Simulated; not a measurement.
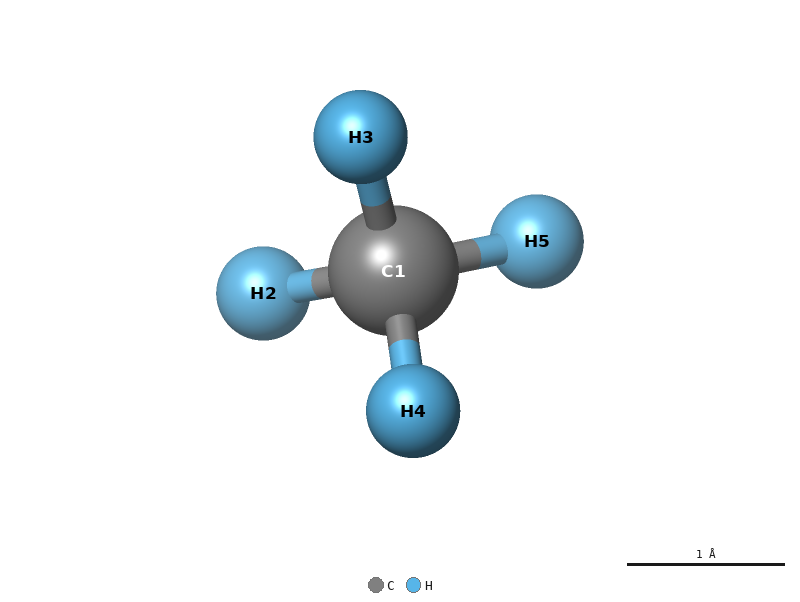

Numbered structure. The geometry was computed by an optimisation with PBE0-D4/def2-TZVP.

Estimate the angles H2–C1–H3.

```json
{"angle": "H2–C1–H3", "degrees": "109.5"}
```

Time and hardware: the PBE0-D4/def2-TZVP relaxation behind this (5 atoms in its input) took 0.45 s (wall time) on 8 threads of Arm Neoverse V2. The host was shared, and the program was a development build.
